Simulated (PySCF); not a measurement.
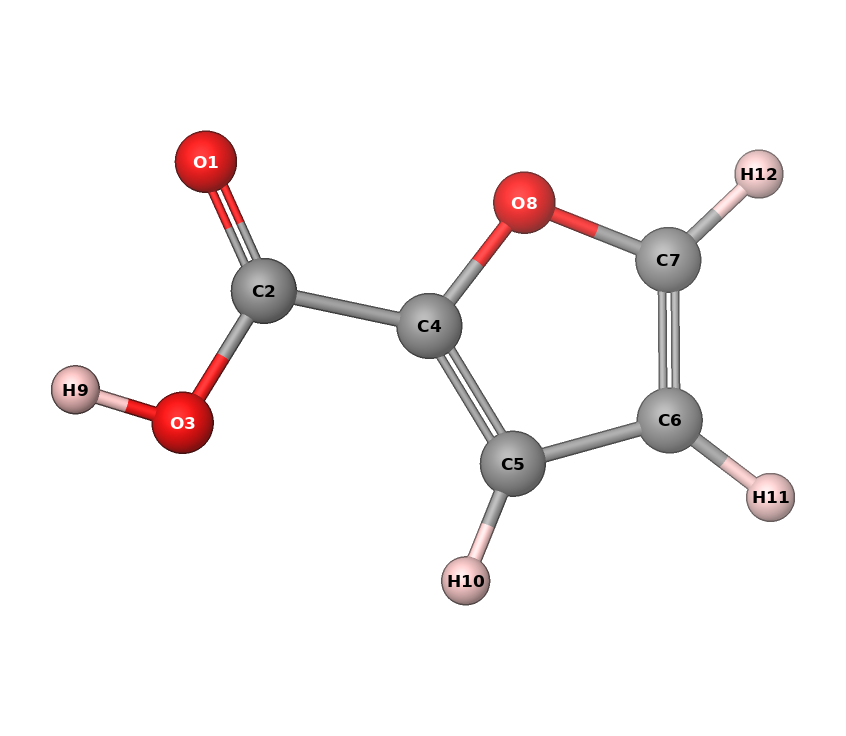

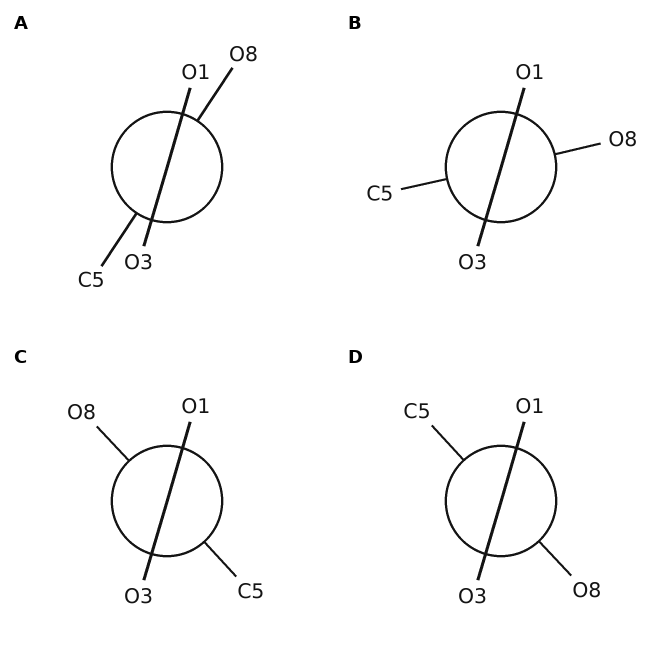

Distant atoms are faded towards the background colour. Bonds that would overlap in a projection are set slightly apart. The geometry was computed by an optimisation with PBE0-D3(BJ)/def2-SVP. No frequency run is at hand to confirm it as a minimum.

### Which Newman projection shows the view along C2–C4, with C2 in front?

A. The torsion angle O3–C2–C4–O8 is 180°, antiperiplanar (anti).

The PBE0-D3(BJ)/def2-SVP geometry optimisation behind this (12 atoms in its input) took 55 s on one thread (processor not recorded).
